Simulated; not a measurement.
## Single-point calculation, with input and output: SiHF₂

System: SiHF₂, multiplicity 2.
Method: PBE/def2-TZVP, UKS.

The geometry was optimised with wB97X-V/def2-SVP.

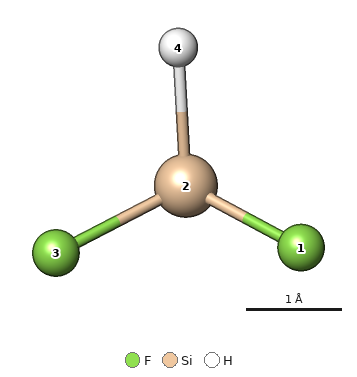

Fig. 1: The structure (ball-and-stick view, seen at a tilt; atoms are numbered from 1 in the order of the input). Bond lengths as drawn: F–Si 1.62 Å and H–Si 1.50 Å.

**Results in brief**

| quantity | value |
| --- | --- |
| outcome | converged |
| total energy | −489.611729 hartree |
| basis functions | 105 |
| ⟨S²⟩ | 0.752 |
| SCF solution under orbital rotations | stable |
| hardware | 1 thread of Arm Neoverse V1, 24 GiB of memory available, shared host |
| wall time | 2.1 s |
| peak memory | 0.12 GiB |

**Input**
```yaml
crystal:
  periodic: [false, false, false]
  atoms:
    - {symbol: F, position_ang: [-0.340080, -0.640260, 1.446874]}
    - {symbol: Si, position_ang: [0.070602, -0.012430, 0.010456]}
    - {symbol: F, position_ang: [-0.026903, 1.598791, 0.153928]}
    - {symbol: H, position_ang: [1.503781, -0.363902, -0.251058]}
basis:
  gaussian:
    orbitals: def2-TZVP
magnetization:
  spin_polarized: true
  initial_magnetization: 1
hamiltonian:
  xc: {name: PBE}
```

Command:
```bash
dft run molecule.yaml --threads 1 --pin off --max-ram 3480MiB --events-out events.jsonl --progress --plain --runs-dir runs
```

**The program's output**
```
Functional definition: PBE
  name "PBE"
  parameter kappa = 0.804
  parameter beta = 0.06672455060314922
  exchange = pbe_x(kappa = kappa, mu = beta*pi^2/3)
  correlation = pbe_c(beta = beta)
608 factors; their error is unknown
mean field evaluation 1: about -13319.8713 eV, gradient 3.4e1 eV
mean field evaluation 2: about -13305.5297 eV, gradient 7.8e1 eV
mean field evaluation 4: about -13323.0139 eV, gradient 1.1e0 eV
mean field evaluation 8: about -13323.0138 eV, gradient 1.5e-2 eV
mean field -13323.01383298 eV, -489.6117276988 hartree, gradient 3.4e-5 eV, S^2 0.751722; 0 other end points of the search recorded, 0 dependent functions left out
reference -13323.01386424 eV, -489.6117288477 hartree; 17, 16 occupied and 88, 89 virtual orbitals, 608 factors
Total energy: -13323.01386424 eV, -489.6117288477 hartree
```
